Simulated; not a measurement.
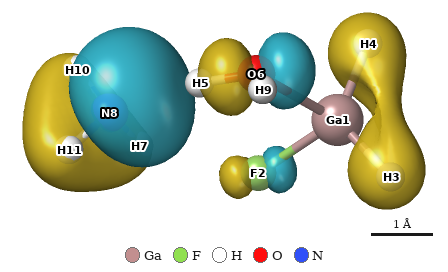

Figure 1: FGaH₄O···NH₃. The HOMO−1 at ±0.1 Å⁻³ᐟ² (yellow and cyan are the two phases), seen from one side.

All numbers below come from an electronic-structure code, RHF/def2-SVP.

```xyz
11

Ga    0.3956   -1.8318   -0.4297
F     1.5135   -0.7241    0.4335
H     0.8416   -2.1276   -1.9127
H    -0.3252   -2.8304    0.5444
H    -0.7791    0.4970   -0.2201
O    -0.9877   -0.3102   -0.7409
H     0.7834    1.1574    0.9735
N    -0.0421    1.7202    0.8189
H    -1.1765   -0.0509   -1.6319
H    -0.4736    1.8901    1.7120
H     0.2505    2.6104    0.4529
```

Question: Where does this orbital lie, and at what energy?

Answer: By Hirshfeld shares it lies mainly on N8 (about 60 %), O6 (about 10 %) and Ga1 (about 5 %). Its energy is −12.63 eV.

Cost: the run behind this (11 atoms in its input) needed 17 s of wall time on 2 threads of Arm Neoverse V1, with a peak memory of 0.23 GiB. The host was shared, and the program was a development build.
